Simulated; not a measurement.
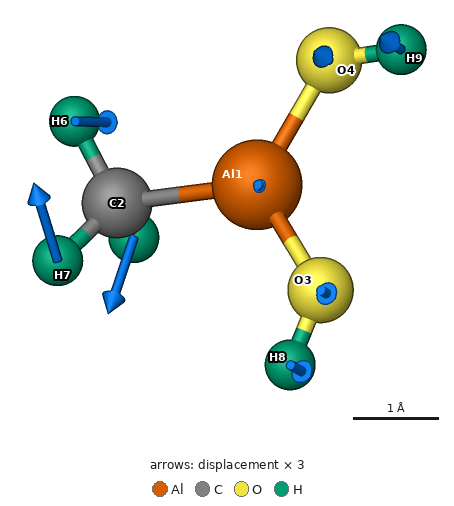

This is a relaxation of CH5AlO2. The starting structure is drawn; blue arrows show the displacements, 3 times their true length. The two geometries are superimposed by the best rigid fit.

Style: ball-and-stick. Shown at a tilt.

It is one of the separated products of a reaction.

The calculation used an electronic-structure code, RKS PBE0-D4/def2-TZVP.

Input
```yaml
crystal:
  periodic: [false, false, false]
  atoms:
    - {symbol: Al, position_ang: [0.234983, -0.912602, -0.650665]}
    - {symbol: C, position_ang: [-1.432525, -1.246076, 0.280983]}
    - {symbol: O, position_ang: [1.769577, -1.358163, -0.063125]}
    - {symbol: O, position_ang: [0.189053, -0.255242, -2.214782]}
    - {symbol: H, position_ang: [-1.802216, -2.254791, 0.071626]}
    - {symbol: H, position_ang: [-2.206718, -0.545533, -0.041664]}
    - {symbol: H, position_ang: [-1.325112, -1.159758, 1.365305]}
    - {symbol: H, position_ang: [1.909267, -1.786561, 0.778776]}
    - {symbol: H, position_ang: [0.982210, -0.135328, -2.734717]}
basis:
  gaussian: {orbitals: def2-TZVP}
hamiltonian: {xc: pbe0, dispersion: d4}
relax: {f_tol: 0.005, max_steps: 200}
```

Launched with:
```bash
dft run in.yaml --threads 8 --pin off --events-out ev --progress --plain --max-ram 19148MiB
```

### What happened in the run?

The energy falls by 0.61 kJ/mol in 23 accepted moves (29 points after the start). Largest force component: 0.2 eV/Å at the start, 0.0041 eV/Å at the end. The line search rejected the trial steps at points 12, 13, 16, 18, 19, 28 of the run, counted from 0. The forces were under the threshold at step 10 (counted from 0), but the run went on from there. The largest moves after the best rigid fit, 0.36 Å, are those of H5 and H7. Largest moves by element: H 0.36 Å, O 0.13 Å, Al 0.05 Å. C stays in place. Among other motions, groups turn about Al1–C2 by about 25°.

The PBE0-D4/def2-TZVP relaxation behind this (9 atoms in its input) took 70 s of wall time on 8 threads of Intel Xeon at 2.5 GHz. The host was shared, so the time is rough. The program was a development build.
